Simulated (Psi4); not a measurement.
# UCAM-B3LYP/6-31G(d) (spherical functions, sweep point 6) run of CH4As (SMILES C[AsH])

Aim: the vertical ionisation energy of CH4As at UCAM-B3LYP/6-31G* (spherical functions, sweep point 6), from 2 runs. 

The results are computed with Psi4 1.11.

4 further runs of the same task are left out: 4 set aside as unsound or not needed.

## 1. The system as given

CH4As has 6 atoms, charge 0, and is taken as a doublet. As SMILES, `C[AsH]`. The coordinates come from a PBE0-D4/def2-TZVP relaxation.

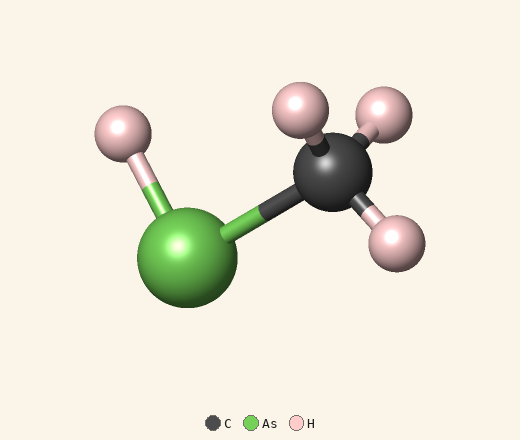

The structure, seen from a chosen angle (carbon dark grey, arsenic green, hydrogen pink).

## 2. The energy at UCAM-B3LYP/6-31G(d) (spherical functions, sweep point 6)

The input, ch4as.dat:

```
memory 1600 MB

molecule m {
  0 2
  C      0.022300    -0.363400    -0.429300
  As     0.319400     0.121300     1.453800
  H     -1.034100    -0.264500    -0.684500
  H      0.333200    -1.396000    -0.584800
  H      0.601600     0.288500    -1.085200
  H     -0.200200     1.550100     1.283800
  symmetry c1
}

set globals {
  basis 6-31G*
  reference uks
  puream true
  scf_type pk
  dft_radial_points 99
  dft_spherical_points 590
  maxiter 150
}

E, wfn = energy("cam-b3lyp", return_wfn=True)
print_variables()
```

Launch:

```sh
$ psi4 ch4as.dat ch4as.out -n 1
```

ch4as.out:

```text
[...]
  Running in c1 symmetry.
[...]
  Nuclear repulsion =   96.581979189143951
[...]
  Multiplicity = 2
[...]
  Nalpha       = 22
  Nbeta        = 21
[...]
    Number of basis functions: 54
[...]
   @UKS iter   1: -2275.10762711013422   -2.61289e+00   4.58603e-02 DIIS/ADIIS
[...]
   @UKS iter   9: -2276.15443230491474   -3.62052e-08   7.87360e-07 DIIS
[...]
   @S^2 Observed:                7.533033240E-01
[...]
    Orbital Energies [Eh]
    ---------------------
    Alpha Occupied:
       1A   -425.894309     2A    -53.911026     3A    -48.204790
       4A    -48.203178     5A    -48.202096     6A    -10.254613
       7A     -7.075069     8A     -5.135872     9A     -5.133049
      10A     -5.129005    11A     -1.705415    12A     -1.704728
      13A     -1.701499    14A     -1.701402    15A     -1.699184
      16A     -0.800658    17A     -0.654849    18A     -0.486385
      19A     -0.483563    20A     -0.398111    21A     -0.336202
      22A     -0.271291
    Alpha Virtual:
      23A      0.072968    24A      0.127107    25A      0.168306
[...]
  @UKS Final Energy: -2276.15443230491474
   => Energetics <=
    Nuclear Repulsion Energy =             96.5819791891439507
    One-Electron Energy =               -3359.5282194750684539
    Two-Electron Energy =                1056.6302851572036161
    DFT Exchange-Correlation Energy =     -69.8384771761939334
    Empirical Dispersion Energy =           0.0000000000000000
    VV10 Nonlocal Energy =                  0.0000000000000000
    Total Energy =                      -2276.1544323049147351
[...]
 Multipole Moments:
 ------------------------------------------------------------------------------------
     Multipole            Electronic (a.u.)      Nuclear  (a.u.)        Total (a.u.)
 ------------------------------------------------------------------------------------
 L = 1.  Multiply by 2.5417464519 to convert [e a0] to [Debye]
 Dipole X            :          1.6201179           -1.7437053           -0.1235874
 Dipole Y            :          0.6307044           -0.6030935            0.0276109
 Dipole Z            :          7.5068297           -7.9750900           -0.4682603
 Magnitude           :                                                    0.4850814
[...]
```

Run time: 27 s. Hardware: 1 thread of Intel Xeon at 2.50GHz (Skylake/Cascade Lake), shared host; peak memory 0.69 GiB.

## 3. The singlet cation, same level

The input, job.in:

```
memory 1600 MB

molecule geom {
  1 1
  C      0.022300    -0.363400    -0.429300
  As     0.319400     0.121300     1.453800
  H     -1.034100    -0.264500    -0.684500
  H      0.333200    -1.396000    -0.584800
  H      0.601600     0.288500    -1.085200
  H     -0.200200     1.550100     1.283800
  symmetry c1
}

set {
  basis 6-31G*
  puream true
  scf_type pk
  dft_radial_points 99
  dft_spherical_points 590
}

energy("cam-b3lyp")
```

Launch:

```sh
$ psi4 -i job.in -o job.out -n 1
```

job.out:

```text
[...]
  Running in c1 symmetry.
[...]
  Nuclear repulsion =   96.581979189143951
[...]
  Multiplicity = 1
[...]
  Nalpha       = 21
  Nbeta        = 21
[...]
    Number of basis functions: 54
[...]
   @RKS iter   1: -2274.96626356589195   -2.47153e+00   4.45780e-02 ADIIS/DIIS
[...]
   @RKS iter   8: -2275.83586975092840   -3.44621e-08   4.70687e-07 DIIS
[...]
    Orbital Energies [Eh]
    ---------------------
    Doubly Occupied:
       1A   -426.225664     2A    -54.240170     3A    -48.535990
       4A    -48.531144     5A    -48.530011     6A    -10.488702
       7A     -7.402420     8A     -5.471307     9A     -5.455652
      10A     -5.451432    11A     -2.038344    12A     -2.034650
      13A     -2.031313    14A     -2.020460    15A     -2.018709
      16A     -1.046812    17A     -0.911009    18A     -0.716769
      19A     -0.707248    20A     -0.652099    21A     -0.599345
[...]
  @RKS Final Energy: -2275.83586975092840
   => Energetics <=
    Nuclear Repulsion Energy =             96.5819791891439507
    One-Electron Energy =               -3346.5944177579867755
    Two-Electron Energy =                1043.8341805807783658
    DFT Exchange-Correlation Energy =     -69.6576117628640930
    Empirical Dispersion Energy =           0.0000000000000000
    VV10 Nonlocal Energy =                  0.0000000000000000
    Total Energy =                      -2275.8358697509288504
[...]
 Multipole Moments:
 ------------------------------------------------------------------------------------
     Multipole            Electronic (a.u.)      Nuclear  (a.u.)        Total (a.u.)
 ------------------------------------------------------------------------------------
 L = 1.  Multiply by 2.5417464519 to convert [e a0] to [Debye]
 Dipole X            :          1.5473315           -1.7437053           -0.1963738
 Dipole Y            :          0.7674029           -0.6030935            0.1643094
 Dipole Z            :          7.3969286           -7.9750900           -0.5781614
 Magnitude           :                                                    0.6323218
[...]
```

It took 18 s on 1 thread of Intel Xeon at 2.50GHz (Skylake/Cascade Lake), shared host; peak memory 0.69 GiB.

## 4. Summary of results

Level: UCAM-B3LYP/6-31G* (spherical functions, sweep point 6).

```
                                          quantity           value
                       doublet CH4As: total energy  -2276.15443 Eh
                      doublet CH4As: dipole moment          1.23 D
 doublet CH4As: HOMO energy (highest over α and β)        -7.38 eV
  doublet CH4As: LUMO energy (lowest over α and β)        -1.50 eV
                               doublet CH4As: ⟨S²⟩           0.753
                      singlet cation: total energy  -2275.83587 Eh
                       singlet cation: HOMO energy       -16.31 eV
                       singlet cation: LUMO energy        -9.92 eV
                     singlet cation: HOMO–LUMO gap         6.39 eV
vertical ionisation energy (to the singlet cation)        8.669 eV
```

What this shows: Removing an electron at fixed nuclei costs 8.67 eV (836 kJ/mol). Only the singlet of the ionised species was computed; a triplet could lie lower.
